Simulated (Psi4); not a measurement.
Single-point calculation of Si2H6SO

Si2H6SO, computed with PBE0/aug-cc-pVDZ, RKS (Psi4 1.11).

The geometry comes from this level: PBE0-D4/def2-TZVP.

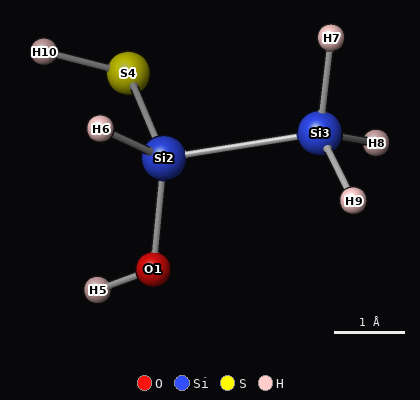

*The input geometry (ball-and-stick view, seen at a tilt; atoms are numbered from 1 in the order of the input).*

Bond lengths as drawn: H–O 0.96 Å, H–S 1.34 Å, H–Si 1.49 Å, O–Si 1.65 Å, Si–Si 2.34 Å and S–Si 2.15 Å.

The input (job.py)
```python
import psi4

psi4.set_memory(1600000000)
psi4.set_num_threads(1)
psi4.set_output_file('run.log', False)

mol = psi4.geometry("""
0 1
O     -1.821700     0.570100    -0.189300
Si    -0.179000     0.598200    -0.069100
Si     0.444300    -1.442400     0.879900
S      0.791300     0.773600    -1.977400
H     -2.238300     1.234200    -0.742300
H      0.281400     1.776400     0.716500
H      1.884200    -1.384100     1.246600
H      0.239200    -2.533200    -0.109900
H     -0.357700    -1.730900     2.098200
H      1.039500     2.086900    -1.850200
symmetry c1
""")

psi4.set_options(dict(basis='aug-cc-pVDZ', scf_type='df', guess='sapgau'))

e, wfn = psi4.energy('pbe0', return_wfn=True)
print(f'pbe0 energy: {e:.10f} Eh')
```

Launched with:
```bash
python job.py
```

The program's output
```
:19:40:34,32 INFO     [psi4.driver.driver:534] Return energy(): -1055.6188878981222

    h
    h
    h

    -----------------------------------------------------------------------

    Memory:     1.5 GiB
    Threads:    1
                ecpint, einsums, f̶o̶r̶t̶e̶, gauxc, gcp, g̶d̶m̶a̶, geometric, g̶p̶u̶_̶d̶f̶c̶c̶,
                i̶n̶t̶e̶g̶r̶a̶t̶o̶r̶x̶x̶, i̶p̶i̶, libefp, m̶d̶i̶, m̶p̶2̶d̶, m̶r̶c̶c̶, ooo,
                o̶p̶e̶n̶f̶e̶r̶m̶i̶o̶n̶p̶s̶i̶4̶, pcmsolver, p̶s̶i̶4̶f̶o̶c̶k̶c̶i̶, p̶s̶i̶x̶a̶s̶,
                p̶y̶e̶i̶n̶s̶u̶m̶s̶, r̶e̶s̶p̶, s̶i̶m̶i̶n̶t̶, s̶n̶s̶m̶p̶2̶,
                v̶2̶r̶d̶m̶_̶c̶a̶s̶s̶c̶f̶

   => Loading Basis Set <=

    Name: AUG-CC-PVDZ
    Role: ORBITAL
    Keyword: BASIS

         ---------------------------------------------------------
                                   SCF
                              RKS Reference
                        1 Threads,   1525 MiB Core
         ---------------------------------------------------------

  ==> Geometry <==

    Molecular point group: c1
    Full point group: C1

    Geometry (in Angstrom), charge = 0, multiplicity = 1:

       Center              X                  Y                   Z               Mass
    ------------   -----------------  -----------------  -----------------  -----------------
         O           -1.862064370152     0.482081821746     0.194414047260    15.994914619570
         SI          -0.219364370152     0.510181821746     0.314614047260    27.976926534650
         SI           0.403935629848    -1.530418178254     1.263614047260    27.976926534650
         S            0.750935629848     0.685581821746    -1.593685952740    31.972071174400
         H           -2.278664370152     1.146181821746    -0.358585952740     1.007825032230
         H            0.241035629848     1.688381821746     1.100214047260     1.007825032230
         H            1.843835629848    -1.472118178254     1.630314047260     1.007825032230
         H            0.198835629848    -2.621218178254     0.273814047260     1.007825032230
         H           -0.398064370152    -1.818918178254     2.481914047260     1.007825032230
         H            0.999135629848     1.998881821746    -1.466485952740     1.007825032230

  Running in c1 symmetry.

  Rotational constants: A =      0.13793  B =      0.07104  C =      0.05155 [cm^-1]
  Rotational constants: A =   4135.04219  B =   2129.83800  C =   1545.31691 [MHz]
  Nuclear repulsion =  277.310720086133017

  Charge       = 0
  Multiplicity = 1
  Electrons    = 58
  Nalpha       = 29
  Nbeta        = 29

  ==> Algorithm <==

  SCF Algorithm Type is DF.
  DIIS enabled.
  MOM disabled.
  Fractional occupation disabled.
  Guess Type is SAPGAU.
  Energy threshold   = 1.00e-06
  Density threshold  = 1.00e-06
  Integral threshold = 1.00e-12

  ==> Primary Basis <==

  Basis Set: AUG-CC-PVDZ
    Blend: AUG-CC-PVDZ
    Number of shells: 72
    Number of basis functions: 158
    Number of Cartesian functions: 166
    Spherical Harmonics?: true
    Max angular momentum: 2

  ==> DFT Potential <==

   => LibXC <=

    Version 7.1.2

   => Composite Functional: PBE0 <=

    PBE0 Hyb-GGA Exchange-Correlation Functional

    Deriv               =              1
    GGA                 =           TRUE
    Meta                =          FALSE

    Exchange Hybrid     =           TRUE
    MP2 Hybrid          =          FALSE

   => Exchange Functionals <=

    0.7500   Perdew, Burke & Ernzerhof

   => Exact (HF) Exchange <=

    0.2500               HF

   => Correlation Functionals <=

    1.0000   Perdew, Burke & Ernzerhof

   => LibXC Density Thresholds  <==

    XC_HYB_GGA_XC_PBEH:  1.00E-15

   => Molecular Quadrature <=

    Radial Scheme          =       TREUTLER
    Pruning Scheme         =           NONE
    Nuclear Scheme         =       TREUTLER

    Blocking Scheme        =         OCTREE
    BS radius alpha        =              1
    Pruning alpha          =              1
    Radial Points          =             75
    Spherical Points       =            302
    Total Points           =         217914
    Total Blocks           =           1653
    Max Points             =            256
    Max Functions          =            158
    Weights Tolerance      =       1.00E-15

   => Loading Basis Set <=

    Name: (AUG-CC-PVDZ AUX)
    Role: JKFIT
    Keyword: DF_BASIS_SCF

   => Loading Basis Set <=

    Name: SAP_HELFEM_LARGE
    Role: ORBITAL
    Keyword: SAPGAU_BASIS

  ==> Integral Setup <==

  DFHelper Memory: AOs need 0.130 GiB; user supplied 0.242 GiB.
  SCF_SUBTYPE=INCORE selected. In-core MEM_DF algorithm will be used.
  Using in-core AOs.

  ==> MemDFJK: Density-Fitted J/K Matrices <==

    J tasked:                   Yes
    K tasked:                   Yes
    wK tasked:                   No
    Memory [MiB]:               248
    Algorithm:                 Core
    Schwarz Cutoff:           1E-12
    Mask sparsity (%):       0.3205
    Fitting Condition:        1E-10

   => Auxiliary Basis Set <=

  Basis Set: (AUG-CC-PVDZ AUX)
    Blend: AUG-CC-PVDZ-JKFIT
    Number of shells: 220
    Number of basis functions: 662
    Number of Cartesian functions: 761
    Spherical Harmonics?: true
    Max angular momentum: 3

  Cached 100.0% of DFT collocation blocks in 0.875 [GiB].

  Minimum eigenvalue in the overlap matrix is 2.6665569181E-04.
  Reciprocal condition number of the overlap matrix is 2.6123023860E-05.
    Using symmetric orthogonalization.

  ==> Pre-Iterations <==

   -------------------------------------------------------
    Irrep   Nso     Nmo     Nalpha   Nbeta   Ndocc  Nsocc
   -------------------------------------------------------
     A        158     158      29      29      29       0
   -------------------------------------------------------
    Total     158     158      29      29      29       0
   -------------------------------------------------------

  ==> Iterations <==

                           Total Energy        Delta E     RMS |[F,P]|

   @DF-RKS iter   1: -1054.92413180893413   -1.05492e+03   6.77487e-03 DIIS/ADIIS
   @DF-RKS iter   2: -1051.37758781557977    3.54654e+00   1.47162e-02 DIIS/ADIIS
   @DF-RKS iter   3: -1055.53398518977315   -4.15640e+00   2.41234e-03 DIIS/ADIIS
   @DF-RKS iter   4: -1055.59683376008365   -6.28486e-02   1.22616e-03 DIIS/ADIIS
   @DF-RKS iter   5: -1055.61776036492870   -2.09266e-02   2.43913e-04 DIIS/ADIIS
   @DF-RKS iter   6: -1055.61884687325778   -1.08651e-03   5.55833e-05 DIIS
   @DF-RKS iter   7: -1055.61888442127588   -3.75480e-05   1.47762e-05 DIIS
   @DF-RKS iter   8: -1055.61888754062124   -3.11935e-06   4.52127e-06 DIIS
   @DF-RKS iter   9: -1055.61888787595467   -3.35333e-07   1.08512e-06 DIIS
   @DF-RKS iter  10: -1055.61888789812224   -2.21676e-08   2.29311e-07 DIIS
  Energy and wave function converged.

  ==> Post-Iterations <==

   Electrons on quadrature grid:
      Ntotal   =   57.9999777743 ; deviation = -2.223e-05

    Orbital Energies [Eh]
    ---------------------

    Doubly Occupied:

       1A    -89.044030     2A    -66.316899     3A    -66.264644
       4A    -19.237379     5A     -8.013086     6A     -5.949382
       7A     -5.946102     8A     -5.941801     9A     -5.380148
      10A     -5.336220    11A     -3.715644    12A     -3.714122
      13A     -3.712604    14A     -3.669772    15A     -3.669688
      16A     -3.669645    17A     -1.048548    18A     -0.760722
      19A     -0.600834    20A     -0.547341    21A     -0.482445
      22A     -0.442546    23A     -0.399617    24A     -0.376602
      25A     -0.363635    26A     -0.362610    27A     -0.323131
      28A     -0.308090    29A     -0.279887

    Virtual:

      30A     -0.023282    31A     -0.007944    32A      0.001428
      33A      0.005346    34A      0.019651    35A      0.026731
      36A      0.031944    37A      0.034266    38A      0.039584
      39A      0.044077    40A      0.046407    41A      0.054563
      42A      0.059434    43A      0.071679    44A      0.077943
      45A      0.083831    46A      0.098128    47A      0.100903
      48A      0.102759    49A      0.109525    50A      0.115908
      51A      0.123165    52A      0.129143    53A      0.135098
      54A      0.152649    55A      0.159572    56A      0.164058
      57A      0.174962    58A      0.193135    59A      0.197049
      60A      0.208571    61A      0.212772    62A      0.230998
      63A      0.236436    64A      0.249323    65A      0.263477
      66A      0.278975    67A      0.295908    68A      0.298747
      69A      0.306413    70A      0.315230    71A      0.326721
      72A      0.338975    73A      0.340367    74A      0.348719
      75A      0.364562    76A      0.373005    77A      0.377561
      78A      0.396567    79A      0.409871    80A      0.420812
      81A      0.426345    82A      0.438873    83A      0.446728
      84A      0.469626    85A      0.479186    86A      0.484994
      87A      0.492440    88A      0.504638    89A      0.515930
      90A      0.534316    91A      0.541515    92A      0.544936
      93A      0.559026    94A      0.566427    95A      0.578890
      96A      0.598879    97A      0.604479    98A      0.609347
      99A      0.628034   100A      0.634905   101A      0.670000
     102A      0.681483   103A      0.699087   104A      0.725031
     105A      0.738210   106A      0.750147   107A      0.792309
     108A      0.820730   109A      0.826239   110A      0.828722
     111A      0.847592   112A      0.879436   113A      0.885430
     114A      0.891937   115A      0.962548   116A      0.988389
     117A      1.001729   118A      1.023336   119A      1.046240
     120A      1.069338   121A      1.076232   122A      1.098837
     123A      1.121353   124A      1.155236   125A      1.204557
     126A      1.214072   127A      1.244782   128A      1.255083
     129A      1.304275   130A      1.362048   131A      1.404276
     132A      1.483983   133A      1.528526   134A      1.561157
     135A      1.658162   136A      1.684322   137A      1.698033
     138A      1.747960   139A      1.768144   140A      1.777900
     141A      1.815808   142A      1.867306   143A      1.883180
     144A      1.897263   145A      1.935376   146A      2.013509
     147A      2.043165   148A      2.091531   149A      2.102470
     150A      2.123781   151A      2.203050   152A      2.437302
     153A      2.696986   154A      3.317191   155A      3.331232
     156A      3.361162   157A      3.381213   158A      3.853006

    Final Occupation by Irrep:
              A
    DOCC [    29 ]
    NA   [    29 ]
    NB   [    29 ]

  @DF-RKS Final Energy: -1055.61888789812224

   => Energetics <=

    Nuclear Repulsion Energy =            277.3107200861330170
    One-Electron Energy =               -2012.3764915149126864
    Two-Electron Energy =                 738.3436680238891086
    DFT Exchange-Correlation Energy =     -58.8967844932316851
    Empirical Dispersion Energy =           0.0000000000000000
    VV10 Nonlocal Energy =                  0.0000000000000000
    Total Energy =                      -1055.6188878981222388

Computation Completed

Properties will be evaluated at   0.000000,   0.000000,   0.000000 [a0]

Properties computed using the SCF density matrix

 Multipole Moments:

 ------------------------------------------------------------------------------------
     Multipole            Electronic (a.u.)      Nuclear  (a.u.)        Total (a.u.)
 ------------------------------------------------------------------------------------

 L = 1.  Multiply by 2.5417464519 to convert [e a0] to [Debye]
 Dipole X            :         -0.6807421            0.5831062           -0.0976358
 Dipole Y            :          1.6123515           -1.0131849            0.5991666
 Dipole Z            :         -3.3799875            3.4255344            0.0455469
 Magnitude           :                                                    0.6087757

 ------------------------------------------------------------------------------------

	total time  =         10 seconds =       0.17 minutes
```

Standard output
```
pbe0 energy: -1055.6188878981 Eh
```

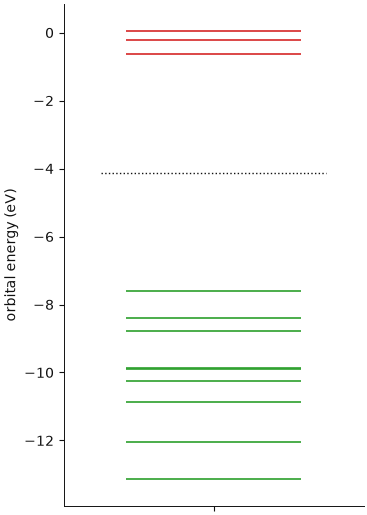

*Orbital energies near the frontier; the dotted line parts filled from empty levels, and levels within 0.02 eV of each other stand side by side.*

Highest filled −7.62 eV, lowest empty −0.63 eV, 6.99 eV apart.

Key numbers

| quantity | value |
| --- | --- |
| outcome | converged |
| total energy | −1055.618888 hartree |
| basis functions | 158 |
| HOMO | −7.62 eV |
| LUMO | −0.63 eV |
| dipole moment | 1.55 D |
| hardware | 1 thread of Intel Xeon (Granite Rapids), 16 GiB of memory available, shared host |
| wall time | 11 s |
| peak memory | 1.3 GiB |
